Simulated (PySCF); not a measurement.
# One shape, several levels: triplet C3O2

We compute a comparison of 4 runs (UHF/STO-3G, UHF/3-21G, UB3LYP/6-31G*, USCS-MP2/6-311+G**) of triplet C3O2. 

Program for the calculation: PySCF 2.14.0.

3 further runs of the same task are left out: 3 set aside as unsound or not needed.

**1. The molecule**

C3O2 has 5 atoms, charge 0, and is taken as a triplet. SMILES of the parent species: `O=C=C=C=O`. Geometry: relaxed at PBE0-D4/def2-TZVP. That shape belongs to the parent species and isn't relaxed for this state.

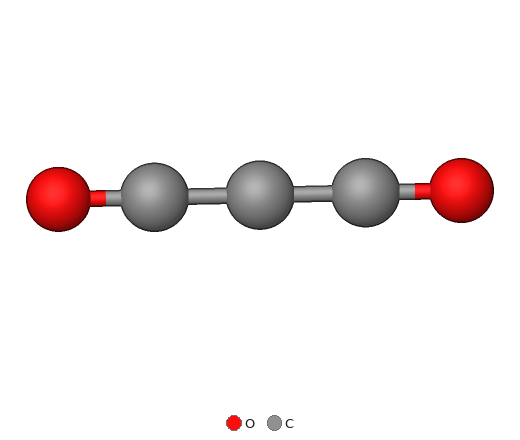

Viewed from a chosen angle; oxygen red, carbon grey.

**2. A single-point energy at UHF/STO-3G (run 1)**

The input, run.py:

```python
from pyscf import gto

mol = gto.M(
    atom=[
    ('O', (0.309400, -2.066800, 1.252900)),
    ('C', (0.166300, -1.090000, 0.652600)),
    ('C', (0.008600, -0.014800, -0.008100)),
    ('C', (-0.146600, 1.060500, -0.669200)),
    ('O', (-0.287900, 2.037500, -1.269700)),
],
    basis='sto-3g',
    max_memory=1860,
    verbose=4,
    spin=2,
)

hf = mol.UHF()
hf.conv_tol = 1e-10
hf.kernel()
if not hf.converged:
    hf = hf.newton().run(hf.mo_coeff, hf.mo_occ)

etot = hf.e_tot
print('E = %.10f Eh' % etot)
```

On the command line:

```bash
OMP_NUM_THREADS=1 python run.py
```

The log of the run:

```text
PySCF version 2.14.0

[... 38 lines left out ...]
[... the frontier-level lines of each cycle are left out ...]
[... 1 line left out ...]
[... 1 line left out ...]
[... 98 lines left out ...]
converged SCF energy = -259.667429112374  <S^2> = 2.3461105  2S+1 = 3.22249
E = -259.6674291124 Eh
```

Wall time 0.66 s (1 thread of Arm Neoverse V2, shared host); peak memory 0.12 GiB.

**3. A single-point energy at UHF/3-21G (run 2)**

The input, calc.py:

```python
from pyscf import gto

mol = gto.Mole()
mol.atom = '''
O      0.584681    -3.905686     2.367638
C      0.314261    -2.059801     1.233235
C      0.016252    -0.027968    -0.015307
C     -0.277034     2.004055    -1.264605
O     -0.544052     3.850317    -2.399385
'''
mol.verbose = 3
mol.unit = 'bohr'
mol.max_memory = 1860
mol.basis = '3-21g'
mol.spin = 2
mol.build()

myscf = mol.UHF()
myscf.conv_tol = 1e-10
myscf.kernel()
if not myscf.converged:
    myscf = myscf.newton().run(myscf.mo_coeff, myscf.mo_occ)

e_final = myscf.e_tot
print(f'total energy: {e_final:.8f} hartree')
```

On the command line:

```bash
OMP_NUM_THREADS=1 python calc.py
```

The log of the run:

```text
WARN: HOMO 0.0312827315789302 >= LUMO -0.269834008512274

converged SCF energy = -261.676309639386  <S^2> = 2.2237399  2S+1 = 3.1456255
total energy: -261.67630964 hartree
```

It took 0.84 s on 1 thread of Arm Neoverse V2, shared host; peak memory 0.12 GiB.

**4. A single-point energy at UB3LYP/6-31G(d) (spherical functions) (run 3)**

The input, calc.py:

```python
from pyscf import gto, dft

mol = gto.M(
    atom='''
O      0.584681    -3.905686     2.367638
C      0.314261    -2.059801     1.233235
C      0.016252    -0.027968    -0.015307
C     -0.277034     2.004055    -1.264605
O     -0.544052     3.850317    -2.399385
''',
    unit='bohr',
    spin=2,
    basis='6-31g*',
    verbose=3,
    max_memory=1860,
    charge=0,
)

myscf = dft.UKS(mol, xc='b3lyp')
myscf.grids.level = 5
myscf.conv_tol = 1e-10
myscf.kernel()
if not myscf.converged:
    myscf = myscf.newton().run(myscf.mo_coeff, myscf.mo_occ)

e_final = myscf.e_tot
print('E(%s) = %.9f' % ('B3LYP', e_final))
```

On the command line:

```bash
OMP_NUM_THREADS=1 python calc.py
```

The log of the run:

```text
WARN: HOMO -0.102504359304155 >= LUMO -0.314615442822813

WARN: HOMO -0.0912229235480702 >= LUMO -0.194804379033688

WARN: HOMO -0.125095282098172 >= LUMO -0.194019917617154

WARN: HOMO -0.139303486353906 >= LUMO -0.218732522990598

WARN: HOMO -0.140492091086401 >= LUMO -0.210200394139647

WARN: HOMO -0.138079937301235 >= LUMO -0.207593480739274

WARN: HOMO -0.138664846363643 >= LUMO -0.207575817494033

WARN: HOMO -0.138590552871098 >= LUMO -0.20737797906519

WARN: HOMO -0.138580307003324 >= LUMO -0.207363172099596

WARN: HOMO -0.138609067878694 >= LUMO -0.207379741354952

WARN: HOMO -0.13860708066591 >= LUMO -0.207375370838907

WARN: HOMO -0.138604594597134 >= LUMO -0.20738307519686

WARN: HOMO -0.138604991185844 >= LUMO -0.207385658404144

WARN: HOMO -0.138603469067201 >= LUMO -0.207379415546853

WARN: HOMO -0.138605216683757 >= LUMO -0.207381516069487

WARN: HOMO -0.138604180951674 >= LUMO -0.207380235066491

converged SCF energy = -264.566032927326  <S^2> = 2.0043951  2S+1 = 3.0029286
E(B3LYP) = -264.566032927
```

It took 23 s on 1 thread of Arm Neoverse V2, shared host; peak memory 0.37 GiB.

**5. The energy at USCS-MP2/6-311+G(d,p) (run 4)**

The input, run.py:

```python
from pyscf import gto, scf, mp

molecule = gto.M(
    atom='''
O      0.309400    -2.066800     1.252900
C      0.166300    -1.090000     0.652600
C      0.008600    -0.014800    -0.008100
C     -0.146600     1.060500    -0.669200
O     -0.287900     2.037500    -1.269700
''',
    basis='6-311+g**',
    max_memory=1860,
    verbose=3,
    spin=2,
)

myscf = scf.UHF(molecule)
myscf.conv_tol = 1e-10
myscf.kernel()
if not myscf.converged:
    myscf = myscf.newton().run(myscf.mo_coeff, myscf.mo_occ)

pt = mp.MP2(myscf, frozen=5).run()
e_tot = myscf.e_tot + 1.2 * pt.e_corr_os + pt.e_corr_ss / 3
print('E = %.10f Eh' % e_tot)
```

On the command line:

```bash
OMP_NUM_THREADS=1 python run.py
```

The log of the run:

```text
WARN: HOMO 0.014902802487689 >= LUMO -0.2751510099756

converged SCF energy = -263.223963648333  <S^2> = 2.0322007  2S+1 = 3.0213908
E(UMP2) = -263.952913818492  E_corr = -0.728950170159252
E(SCS-UMP2) = -263.919325675834  E_corr = -0.695362027501116
E = -263.9193256758 Eh
```

Wall time 7.2 s (1 thread of Arm Neoverse V2, shared host); peak memory 0.33 GiB.

**6. Overview of the runs**

```tsv
run	level	integration grid	frozen core orbitals	energy (Eh)	dipole moment (D) of the reference	HOMO energy (eV)	LUMO energy (eV)	wall time
1	UHF/STO-3G	–	–	-259.667429	0.00	-4.21	3.40	0.66 s
2	UHF/3-21G	–	–	-261.676310	0.00	-6.79	-1.00	0.84 s
3	UB3LYP/6-31G* (spherical functions)	5	–	-264.566033	0.00	-3.77	–	23 s
4	USCS-MP2/6-311+G**	–	5	-263.919326	0.00	-7.41	-1.32	7.2 s
```

**7. Results**

| quantity | value |
| --- | --- |
| run 4: total energy | -263.91933 Eh |
| run 4: dipole moment (Hartree–Fock density) | 0.00 D |
| run 4: HOMO energy (Hartree–Fock orbitals) (highest over α and β) | -7.41 eV |
| run 4: LUMO energy (Hartree–Fock orbitals) (lowest over α and β) | -1.32 eV |
| run 4: correlation energy (5 core orbitals frozen) | -695.4 mEh |
| run 4: ⟨S²⟩ of the reference determinant | 2.032 |

In words: In run 1 the basis is minimal, so the values are rough. Spin contamination of the reference: run 1 ⟨S²⟩ = 2.35, run 2 ⟨S²⟩ = 2.22. All runs together took 32 s, the longest 23 s.
